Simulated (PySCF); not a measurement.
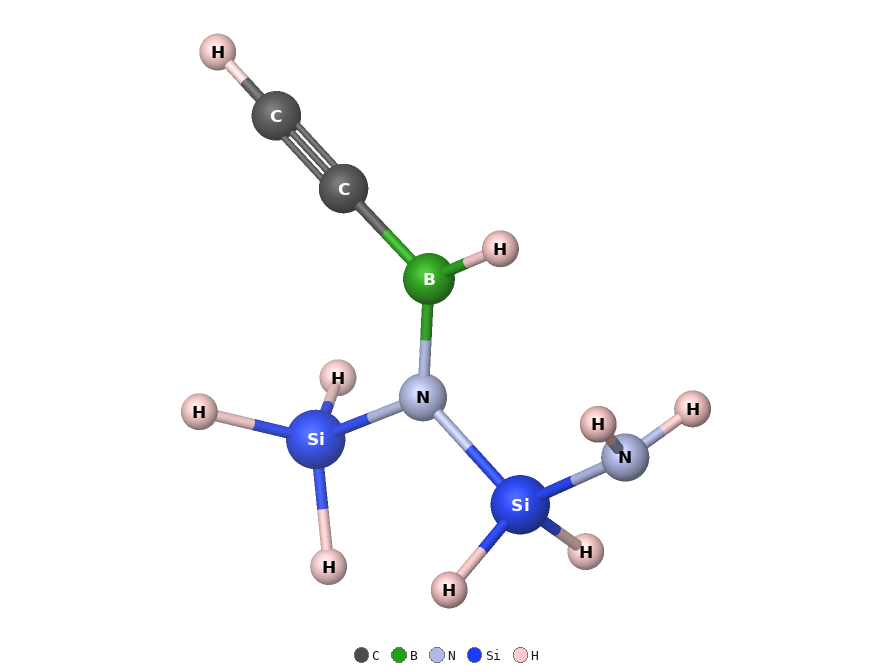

The geometry was computed by an optimisation with GFN2-xTB. No frequency run is at hand to confirm it as a minimum. Level of theory: PBE0/pcSseg-1, gas phase (PySCF 2.14.0).

Computed properties:

The species is C2H9BN2Si2 (`C#CBN([SiH3])[SiH2]N`).
- dipole moment: 0.53 D
- HOMO energy (Kohn–Sham orbital): −7.75 eV
- LUMO energy (Kohn–Sham orbital): −1.14 eV
- HOMO–LUMO gap: 6.61 eV

The geometry is semi-empirical. Around B, Si such bond lengths and angles can be off by a tenth of an ångström or more and by several degrees, and values that hang on the shape move with them.

Time and hardware: the PBE0/pcSseg-1 NMR shielding run behind this (16 atoms in its input) needed 58 s of wall time on one thread of Arm Neoverse N1, with a peak memory of 0.95 GiB. The host was shared with other jobs, which can slow a run.
